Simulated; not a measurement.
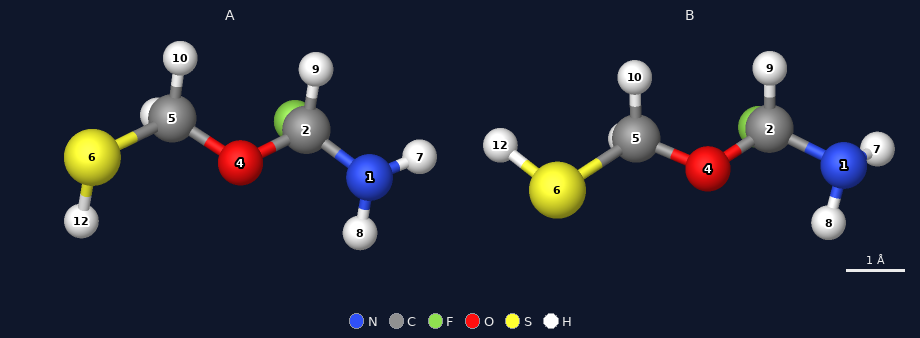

Two geometries of C2H6FNOS (coarse preliminary run), drawn at one scale. One is the start of a relaxation, the other its converged end. A ball-and-stick model, seen at a tilt.

Theory: RKS PBE-D4/def2-SVP. Settings: force threshold 0.03 eV/Å; at most 200 steps.

**Which one is relaxed?**

Structure A is the relaxed one. The start comes from a force field. After 15 accepted moves (16 points after the start) the energy has fallen by 17.7 kcal/mol. The largest force component goes from 3.1 to 0.011 eV/Å. The line search rejected the trial step at point 6 of the run, counted from 0. An H atom moves most after the best rigid fit: 1.50 Å. By element the largest moves are H 1.50 Å, S 0.60 Å, C 0.36 Å, N 0.32 Å, F 0.19 Å, O 0.17 Å. Some distances before and after: C–F 1.350 → 1.431 Å, C–H 1.056 → 1.110 Å, C–O 1.372 → 1.421 Å, H–N 0.976 → 1.024 Å. Bond angles that change, for instance: C–N–H 99.5° → 110.4°, F–C–H 111.7° → 103.9°, N–C–F 105.4° → 113.0°. Among other motions, groups turn about C–S by about 110°.

Time and hardware: the run behind this (12 atoms in its input) took 25 s on 4 threads of Arm Neoverse V2. Command: `dft run in.yaml --threads 4 --pin off --events-out ev --progress --plain --max-ram 10444MiB`. The host was shared with other jobs. The program was a development build.
